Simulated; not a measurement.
```sh
dft run in.yaml --threads 2 --pin off --events-out ev --progress --plain --max-ram 22528MiB --backend cpu
```

```yaml
crystal:
  periodic: [false, false, false]
  atoms:
    - {symbol: C, position_ang: [0.523596, 0.559059, -1.766760]}
    - {symbol: C, position_ang: [-0.664132, -0.383281, -1.441380]}
    - {symbol: O, position_ang: [-1.122265, -1.027687, -2.408867]}
    - {symbol: O, position_ang: [-1.049172, -0.374773, -0.252717]}
    - {symbol: H, position_ang: [0.120781, 1.540215, -2.043497]}
    - {symbol: H, position_ang: [1.103247, 0.184264, -2.614436]}
    - {symbol: H, position_ang: [1.167509, 0.696534, -0.894011]}
basis:
  gaussian: {orbitals: "def2-TZVPPD.json"}
total_charge: -1
hamiltonian: {xc: {name: revPBE}, dispersion: d4}
```

Work out the structure from the coordinates.

It has 7 atoms: 2 carbon, 3 hydrogen and 2 oxygen (C2H3O2(-)). This geometry has Cs symmetry. Coordination: 1 C tetrahedral; 1 C trigonal planar.

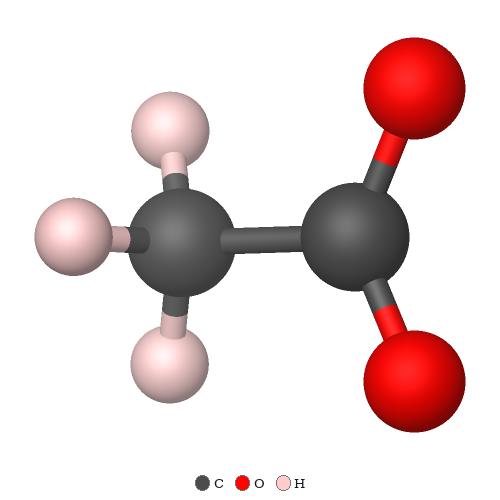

Cost: the revPBE-D4/def2-TZVPPD run behind this (7 atoms in its input) took 2 s of wall time on 2 threads of AMD EPYC 7R13. The host was shared with other jobs. The program was a development build.
